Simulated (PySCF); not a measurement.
# C₂H₅BBrP: core binding energies at several levels of theory

Aim: compute the core binding energies of C₂H₅BBrP (`C#C[B@@H-]([PH3+])Br`) at several levels, and see how far they spread and what each costs.

Programs: PySCF 2.14.0, with density-fitted response routines of our own. Each step states its level of theory. These are calculated values for one molecule in the gas phase, unless marked as measured. Atoms count from 0, in the outputs and in this text.

### 1 The molecule as given

10 atoms, charge 0, multiplicity 1; geometry from: GFN2-xTB. The atoms were then displaced at random by about 0.01 Å, so the start is not that level's minimum.

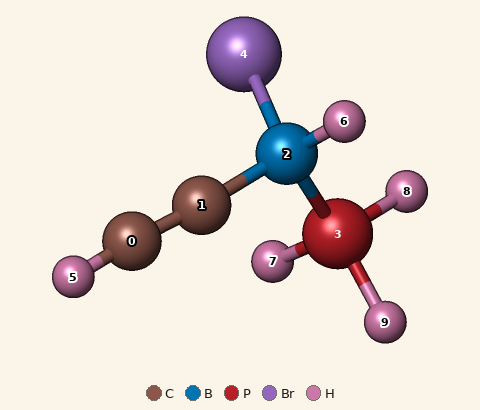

As it starts; carbon brown, boron blue, phosphorus red, bromine purple, hydrogen pink, atoms numbered.

### 2 Geometry optimisation at PBE0-D3(BJ)/def2-SVP

Job settings and geometry (Å):

```
{"job": {"xc": "PBE0", "basis": "def2-SVP", "d3": "d3bj", "grid": 1, "shake": 0.01, "kind": "geom"}, "charge": 0, "multiplicity": 1}
C      1.982740     1.473090     0.800950
C      1.146760     0.609680     0.868380
B      0.145490    -0.564900     0.931960
P     -1.255080    -0.228130    -0.300260
Br     0.791280    -2.188460    -0.129810
H      2.667190     2.278250     0.744060
H     -0.218850    -0.880660     2.013040
H     -0.832050    -0.023150    -1.590990
H     -2.139140    -1.289390    -0.493270
H     -2.237910     0.792760    -0.236330
```

The run is started by

```
$ OMP_NUM_THREADS=1 python probes_run.py task.json out
```

This one command runs all jobs of the session in turn.

What it wrote:

```text
step   0  E = -3018.48802107  max force = 0.027842
step   1  E = -3018.49483340  max force = 0.005240
step   2  E = -3018.49517826  max force = 0.001754
step   3  E = -3018.49534956  max force = 0.001797
step   4  E = -3018.49540599  max force = 0.000992
step   5  E = -3018.49541594  max force = 0.000316
optimisation converged
```

Run time: 32 s. Hardware: 1 thread of Arm Neoverse V2, shared host; peak memory 0.5 GiB.

Along the way:

| step | energy from step 0 (eV) | largest force component (eV/Å) |
| --- | --- | --- |
| 0 | 0.0000 | 1.4317 |
| 1 | -0.1854 | 0.2695 |
| 2 | -0.1948 | 0.0902 |
| 3 | -0.1994 | 0.0924 |
| 4 | -0.2010 | 0.0510 |
| 5 | -0.2012 | 0.0162 |

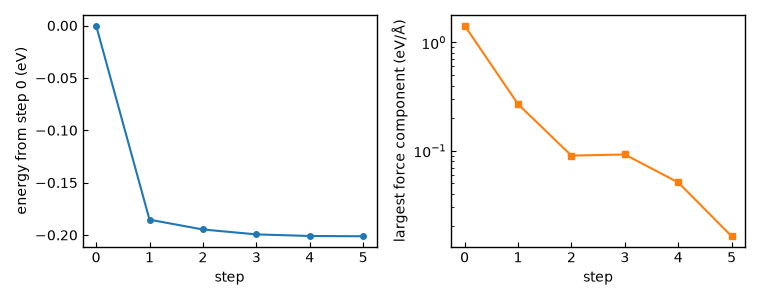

Energy and force, step by step.

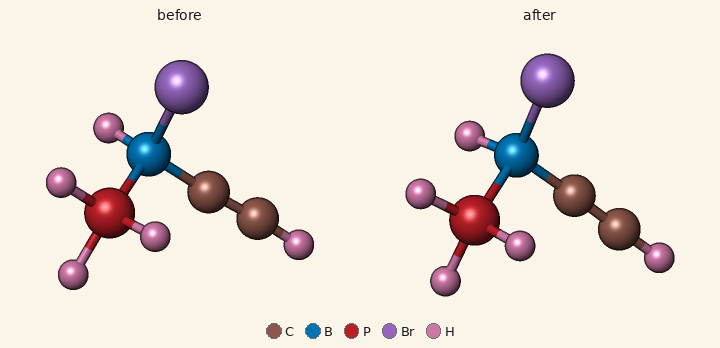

Before and after, at one scale.

Close pairs (by a distance rule), those that changed most:

| bond | before (Å) | after (Å) | change (Å) |
| --- | --- | --- | --- |
| B2–P3 | 1.896 | 1.969 | +0.074 |
| P3–H7 | 1.374 | 1.412 | +0.039 |
| B2–H6 | 1.184 | 1.215 | +0.031 |
| P3–H8 | 1.395 | 1.413 | +0.019 |
| B2–Br4 | 2.045 | 2.026 | -0.018 |
| C0–H5 | 1.058 | 1.075 | +0.016 |
| C0–C1 | 1.204 | 1.218 | +0.014 |
| C1–B2 | 1.545 | 1.550 | +0.005 |

The end geometry stands in the next job.

| at the end point | value |
| --- | --- |
| point group (found at 0.08 Å tolerance) | C1 |
| rotational constants (GHz, main isotopes) | 2.780, 1.637, 1.089 |
| dipole moment (D) | 5.33 |

### 3 Core-electron binding energies: SCAN, X2C

Job settings and geometry (Å):

```
{"job": {"kind": "xps"}, "charge": 0, "multiplicity": 1}
C      1.898279     1.522853     0.766622
C      1.176375     0.544346     0.831644
B      0.219419    -0.673529     0.879822
P     -1.259466    -0.227886    -0.341828
Br     0.922891    -2.368835     0.021650
H      2.552388     2.374616     0.725840
H     -0.310299    -0.902153     1.949052
H     -0.863384    -0.003368    -1.678743
H     -2.254466    -1.221405    -0.483919
H     -2.032370     0.928866    -0.066748
```

Level: delta-SCF UKS SCAN, pcX-2 on the ionised atom, pcseg-1 elsewhere, spin-free X2C.

What it wrote:

```text
ground state, core basis on atom 0 (C), 143 functions
  cycle   1  E = -3044.67773701  |g| = 4.46e-01
  cycle   2  E = -3044.61963218  |g| = 6.15e-01
  cycle   3  E = -3044.72946406  |g| = 2.22e-01
  cycle   4  E = -3044.74169322  |g| = 5.32e-02
  cycle   5  E = -3044.74242812  |g| = 1.52e-02
  cycle   6  E = -3044.74250839  |g| = 2.32e-03
  cycle   7  E = -3044.74250582  |g| = 1.29e-03
  cycle   8  E = -3044.74250711  |g| = 3.52e-04
  E(ground) = -3044.91355311 Eh
hole in C 1s of atom 0
  cycle   1  E = -3033.50800309  |g| = 1.50e+00
  cycle   2  E = -3028.80887652  |g| = 2.63e+00
  cycle   3  E = -3033.50976408  |g| = 9.14e-01
  cycle   4  E = -3033.84746685  |g| = 7.08e-01
  cycle   5  E = -3034.03889024  |g| = 3.29e-01
  cycle   6  E = -3034.09105792  |g| = 5.54e-02
  cycle   7  E = -3034.09307691  |g| = 2.00e-02
  cycle   8  E = -3034.09355418  |g| = 1.03e-02
  cycle   9  E = -3034.09373015  |g| = 7.25e-03
  cycle  10  E = -3034.09383853  |g| = 4.32e-03
  cycle  11  E = -3034.09387169  |g| = 2.20e-03
  cycle  12  E = -3034.09387618  |g| = 9.51e-04
  cycle  13  E = -3034.09387765  |g| = 2.81e-04
  E(ion) = -3034.26307559 Eh   <S^2> = 0.8374   hole on atom = 1.000   binding energy = 289.814 eV
ground state, core basis on atom 1 (C), 143 functions
  cycle   1  E = -3044.74240491  |g| = 6.71e-02
  cycle   2  E = -3044.73972849  |g| = 1.07e-01
  cycle   3  E = -3044.74222735  |g| = 4.50e-02
  cycle   4  E = -3044.74275911  |g| = 8.43e-03
  cycle   5  E = -3044.74277949  |g| = 7.70e-04
  cycle   6  E = -3044.74278113  |g| = 1.63e-04
  E(ground) = -3044.91390150 Eh
hole in C 1s of atom 1
  cycle   1  E = -3033.51540443  |g| = 1.51e+00
  cycle   2  E = -3027.95121545  |g| = 2.72e+00
  cycle   3  E = -3033.14018073  |g| = 1.09e+00
  cycle   4  E = -3033.91106554  |g| = 6.14e-01
  cycle   5  E = -3034.00661132  |g| = 3.99e-01
  cycle   6  E = -3034.08533045  |g| = 6.81e-02
  cycle   7  E = -3034.08857398  |g| = 2.55e-02
  cycle   8  E = -3034.08932401  |g| = 1.32e-02
  cycle   9  E = -3034.08971793  |g| = 8.47e-03
  cycle  10  E = -3034.08993881  |g| = 5.46e-03
  cycle  11  E = -3034.09002969  |g| = 2.90e-03
  cycle  12  E = -3034.09004449  |g| = 1.36e-03
  cycle  13  E = -3034.09004551  |g| = 4.55e-04
  E(ion) = -3034.25895659 Eh   <S^2> = 0.8743   hole on atom = 1.000   binding energy = 289.936 eV
ground state, core basis on atom 2 (B), 143 functions
  cycle   1  E = -3044.73140886  |g| = 5.70e-02
  cycle   2  E = -3044.72923196  |g| = 9.52e-02
  cycle   3  E = -3044.73144177  |g| = 3.70e-02
  cycle   4  E = -3044.73176664  |g| = 1.34e-02
  cycle   5  E = -3044.73182496  |g| = 9.06e-04
  cycle   6  E = -3044.73182394  |g| = 2.25e-04
  E(ground) = -3044.90470589 Eh
hole in B 1s of atom 2
  cycle   1  E = -3037.10138153  |g| = 1.18e+00
  cycle   2  E = -3035.78188873  |g| = 1.91e+00
  cycle   3  E = -3037.34789461  |g| = 5.76e-01
  cycle   4  E = -3037.41043540  |g| = 4.63e-01
  cycle   5  E = -3037.52763325  |g| = 1.01e-01
  cycle   6  E = -3037.53345655  |g| = 2.01e-02
  cycle   7  E = -3037.53373167  |g| = 9.22e-03
  cycle   8  E = -3037.53381089  |g| = 4.71e-03
  cycle   9  E = -3037.53384389  |g| = 2.66e-03
  cycle  10  E = -3037.53386272  |g| = 1.83e-03
  cycle  11  E = -3037.53387357  |g| = 1.17e-03
  cycle  12  E = -3037.53388017  |g| = 7.70e-04
  cycle  13  E = -3037.53388374  |g| = 5.10e-04
  cycle  14  E = -3037.53388411  |g| = 1.73e-04
  E(ion) = -3037.70602254 Eh   <S^2> = 0.7880   hole on atom = 1.000   binding energy = 195.886 eV
ground state, core basis on atom 3 (P), 154 functions
  cycle   1  E = -3044.85351992  |g| = 3.40e-01
  cycle   2  E = -3044.85323922  |g| = 4.29e-02
  cycle   3  E = -3044.85116914  |g| = 9.46e-02
  cycle   4  E = -3044.85366561  |g| = 2.15e-02
  cycle   5  E = -3044.85379241  |g| = 3.15e-03
  cycle   6  E = -3044.85379764  |g| = 6.37e-04
  cycle   7  E = -3044.85379649  |g| = 9.57e-05
  E(ground) = -3044.99412069 Eh
hole in P 1s of atom 3
  cycle   1  E = -2964.61656031  |g| = 4.72e+00
  cycle   2  E = -2957.31812912  |g| = 3.69e+00
  cycle   3  E = -2944.90597687  |g| = 3.65e+00
  cycle   4  E = -2964.93408731  |g| = 1.01e+00
  cycle   5  E = -2960.63630936  |g| = 2.21e+00
  cycle   6  E = -2965.64956430  |g| = 4.01e-01
  cycle   7  E = -2965.64600787  |g| = 4.57e-01
  cycle   8  E = -2965.74662352  |g| = 1.55e-01
  cycle   9  E = -2965.75994646  |g| = 5.54e-02
  cycle  10  E = -2965.76152873  |g| = 1.25e-02
  cycle  11  E = -2965.76162419  |g| = 4.04e-03
  cycle  12  E = -2965.76163540  |g| = 1.01e-03
  cycle  13  E = -2965.76163500  |g| = 3.56e-04
  E(ion) = -2965.90243190 Eh   <S^2> = 0.7520   hole on atom = 1.000   binding energy = 2152.194 eV
hole in P 2p of atom 3
  cycle   1  E = -3039.35392756  |g| = 1.38e+00
  cycle   2  E = -3032.74869337  |g| = 3.07e+00
  cycle   3  E = -3039.36187239  |g| = 7.16e-01
  cycle   4  E = -3039.70033203  |g| = 2.71e-01
  cycle   5  E = -3039.66544221  |g| = 3.63e-01
  cycle   6  E = -3039.73941125  |g| = 5.85e-02
  cycle   7  E = -3039.74117947  |g| = 2.09e-02
  cycle   8  E = -3039.74144657  |g| = 4.97e-03
  cycle   9  E = -3039.74146253  |g| = 1.66e-03
  cycle  10  E = -3039.74146633  |g| = 8.46e-04
  cycle  11  E = -3039.74146641  |g| = 4.21e-04
  E(ion) = -3039.89223594 Eh   <S^2> = 0.7539   hole on atom = 1.002   binding energy = 138.829 eV
  2p3/2 = 138.595 eV   2p1/2 = 139.486 eV
```

It took 27 s on 1 thread of Arm Neoverse V2, shared host; peak memory 0.54 GiB.

Binding energies by hole, beside the orbital energy of the ground state; the difference holds orbital relaxation and, for a density functional, its self-interaction error:

| hole | stands for | environment | ΔSCF (eV; 2p as the shell's mean) | −ε (eV) | ⟨S²⟩ |
| --- | --- | --- | --- | --- | --- |
| C1s on C0 | C0 | terminal alkyne carbon | 289.81 | 273.3 | 0.837 |
| C1s on C1 | C1 | alkyne carbon | 289.94 (doubtful) | 273.1 | 0.874 |
| B1s on B2 | B2 | boron bonded to C, Br, P, H | 195.89 | 180.7 | 0.788 |
| P1s on P3 | P3 | phosphorus bonded to B, 3 H | 2152.19 | 2094.9 | 0.752 |
| P2p on P3 | P3 | phosphorus bonded to B, 3 H | 138.89 | 127.8 | 0.754 |

Doubtful: the ion did not converge, its hole moved, or its ⟨S²⟩ is well above 0.75.

With the spin-orbit splitting: P3 2p3/2 138.59, 2p1/2 139.49 eV. The table gives each 2p level as the mean over the whole 2p shell (two parts 2p3/2, one part 2p1/2), which differs a little from the single hole in the log.

### 4 X-ray photoelectron lines: B3LYP, X2C

Same as in step 3 but for these lines:

```diff
@@ -1,2 +1,2 @@
-{"job": {"kind": "xps"}, "charge": 0, "multiplicity": 1}
+{"job": {"kind": "xps", "xc": "B3LYP"}, "charge": 0, "multiplicity": 1}
 C      1.898279     1.522853     0.766622
```

Level: delta-SCF UKS B3LYP, pcX-2 on the ionised atom, pcseg-1 elsewhere, spin-free X2C.

What it wrote:

```text
ground state, core basis on atom 0 (C), 143 functions
  cycle   1  E = -3044.80954206  |g| = 4.15e-01
  cycle   2  E = -3044.79737198  |g| = 4.67e-01
  cycle   3  E = -3044.86339084  |g| = 1.17e-01
  cycle   4  E = -3044.86605741  |g| = 5.40e-02
  cycle   5  E = -3044.86678134  |g| = 1.06e-02
  cycle   6  E = -3044.86681983  |g| = 1.77e-03
  cycle   7  E = -3044.86681993  |g| = 3.92e-04
  E(ground) = -3044.87011753 Eh
hole in C 1s of atom 0
  cycle   1  E = -3033.63482807  |g| = 1.51e+00
  cycle   2  E = -3029.95296638  |g| = 2.67e+00
  cycle   3  E = -3033.85061213  |g| = 7.37e-01
  cycle   4  E = -3034.03197073  |g| = 6.18e-01
  cycle   5  E = -3034.18357519  |g| = 2.32e-01
  cycle   6  E = -3034.20947504  |g| = 3.02e-02
  cycle   7  E = -3034.21007603  |g| = 9.04e-03
  cycle   8  E = -3034.21016653  |g| = 4.01e-03
  cycle   9  E = -3034.21019058  |g| = 2.44e-03
  cycle  10  E = -3034.21020681  |g| = 1.29e-03
  cycle  11  E = -3034.21021007  |g| = 6.09e-04
  cycle  12  E = -3034.21021068  |g| = 1.07e-04
  E(ion) = -3034.21358355 Eh   <S^2> = 0.7806   hole on atom = 1.000   binding energy = 289.979 eV
ground state, core basis on atom 1 (C), 143 functions
  cycle   1  E = -3044.86681123  |g| = 4.48e-02
  cycle   2  E = -3044.86645134  |g| = 4.24e-02
  cycle   3  E = -3044.86660158  |g| = 3.44e-02
  cycle   4  E = -3044.86689979  |g| = 4.19e-03
  cycle   5  E = -3044.86690432  |g| = 2.20e-04
  E(ground) = -3044.87022082 Eh
hole in C 1s of atom 1
  cycle   1  E = -3033.64303960  |g| = 1.52e+00
  cycle   2  E = -3032.08805455  |g| = 2.18e+00
  cycle   3  E = -3034.08730106  |g| = 4.28e-01
  cycle   4  E = -3034.17920331  |g| = 2.08e-01
  cycle   5  E = -3034.20370358  |g| = 7.32e-02
  cycle   6  E = -3034.20636502  |g| = 2.53e-02
  cycle   7  E = -3034.20673355  |g| = 1.12e-02
  cycle   8  E = -3034.20684847  |g| = 5.11e-03
  cycle   9  E = -3034.20693027  |g| = 2.68e-03
  cycle  10  E = -3034.20695974  |g| = 9.39e-04
  cycle  11  E = -3034.20696055  |g| = 2.84e-04
  E(ion) = -3034.21031127 Eh   <S^2> = 0.7883   hole on atom = 1.000   binding energy = 290.071 eV
ground state, core basis on atom 2 (B), 143 functions
  cycle   1  E = -3044.85775978  |g| = 3.41e-02
  cycle   2  E = -3044.85773681  |g| = 1.73e-02
  cycle   3  E = -3044.85778559  |g| = 1.16e-02
  cycle   4  E = -3044.85782461  |g| = 1.52e-03
  cycle   5  E = -3044.85782603  |g| = 6.62e-04
  cycle   6  E = -3044.85782629  |g| = 9.24e-05
  E(ground) = -3044.86143630 Eh
hole in B 1s of atom 2
  cycle   1  E = -3037.21204727  |g| = 1.19e+00
  cycle   2  E = -3036.22203011  |g| = 1.75e+00
  cycle   3  E = -3037.53475026  |g| = 4.70e-01
  cycle   4  E = -3037.58225565  |g| = 3.68e-01
  cycle   5  E = -3037.65037050  |g| = 7.10e-02
  cycle   6  E = -3037.65310658  |g| = 1.19e-02
  cycle   7  E = -3037.65319916  |g| = 3.03e-03
  cycle   8  E = -3037.65320858  |g| = 1.17e-03
  cycle   9  E = -3037.65321153  |g| = 5.53e-04
  cycle  10  E = -3037.65321300  |g| = 2.88e-04
  E(ion) = -3037.65690451 Eh   <S^2> = 0.7622   hole on atom = 1.000   binding energy = 196.045 eV
ground state, core basis on atom 3 (P), 154 functions
  cycle   1  E = -3044.95934261  |g| = 1.93e-01
  cycle   2  E = -3044.95944912  |g| = 3.66e-02
  cycle   3  E = -3044.95949353  |g| = 2.01e-02
  cycle   4  E = -3044.95954793  |g| = 6.08e-03
  cycle   5  E = -3044.95955672  |g| = 2.52e-03
  cycle   6  E = -3044.95955715  |g| = 1.44e-04
  E(ground) = -3044.96302775 Eh
hole in P 1s of atom 3
  cycle   1  E = -2964.79154767  |g| = 4.76e+00
  cycle   2  E = -2961.15659578  |g| = 3.12e+00
  cycle   3  E = -2951.52741324  |g| = 3.27e+00
  cycle   4  E = -2965.36144725  |g| = 8.42e-01
  cycle   5  E = -2964.52324939  |g| = 1.43e+00
  cycle   6  E = -2965.89827141  |g| = 2.12e-01
  cycle   7  E = -2965.92112382  |g| = 1.18e-01
  cycle   8  E = -2965.93005749  |g| = 2.89e-02
  cycle   9  E = -2965.93045504  |g| = 1.61e-02
  cycle  10  E = -2965.93056846  |g| = 7.71e-03
  cycle  11  E = -2965.93059793  |g| = 1.96e-03
  cycle  12  E = -2965.93060083  |g| = 3.06e-04
  E(ion) = -2965.93402328 Eh   <S^2> = 0.7518   hole on atom = 1.000   binding energy = 2150.489 eV
hole in P 2p of atom 3
  cycle   1  E = -3039.48313059  |g| = 1.37e+00
  cycle   2  E = -3036.74712436  |g| = 2.18e+00
  cycle   3  E = -3039.55100652  |g| = 6.60e-01
  cycle   4  E = -3039.83186206  |g| = 2.37e-01
  cycle   5  E = -3039.81779408  |g| = 2.89e-01
  cycle   6  E = -3039.86199048  |g| = 3.64e-02
  cycle   7  E = -3039.86271436  |g| = 1.05e-02
  cycle   8  E = -3039.86278006  |g| = 1.86e-03
  cycle   9  E = -3039.86278280  |g| = 7.41e-04
  cycle  10  E = -3039.86278232  |g| = 2.49e-04
  E(ion) = -3039.86622393 Eh   <S^2> = 0.7524   hole on atom = 1.002   binding energy = 138.691 eV
  2p3/2 = 138.451 eV   2p1/2 = 139.335 eV
```

Run time: 41 s. Hardware: 1 thread of Arm Neoverse V2, shared host; peak memory 0.57 GiB.

The holes in one table. −ε is the ground-state orbital energy:

| hole | stands for | environment | ΔSCF (eV; 2p as the shell's mean) | −ε (eV) | ⟨S²⟩ |
| --- | --- | --- | --- | --- | --- |
| C1s on C0 | C0 | terminal alkyne carbon | 289.98 | 276.7 | 0.781 |
| C1s on C1 | C1 | alkyne carbon | 290.07 | 276.5 | 0.788 |
| B1s on B2 | B2 | boron bonded to C, Br, P, H | 196.05 | 184.3 | 0.762 |
| P1s on P3 | P3 | phosphorus bonded to B, 3 H | 2150.49 | 2104.4 | 0.752 |
| P2p on P3 | P3 | phosphorus bonded to B, 3 H | 138.75 | 130.1 | 0.752 |

With the spin-orbit splitting: P3 2p3/2 138.45, 2p1/2 139.34 eV. The table gives each 2p level as the mean over the whole 2p shell (two parts 2p3/2, one part 2p1/2), which differs a little from the single hole in the log.

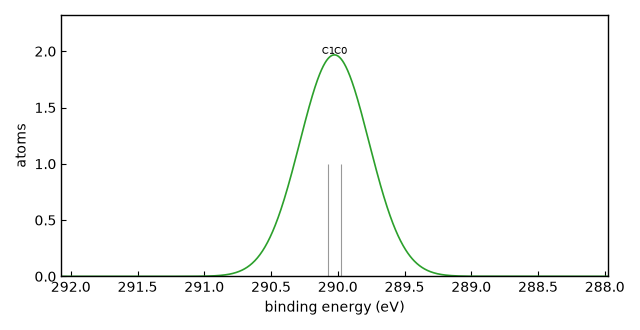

The C1s photoelectron lines, weighted by the number of atoms. Lines are broadened to a width of 0.60 eV (Gaussian).

[end of part 1 of 3]
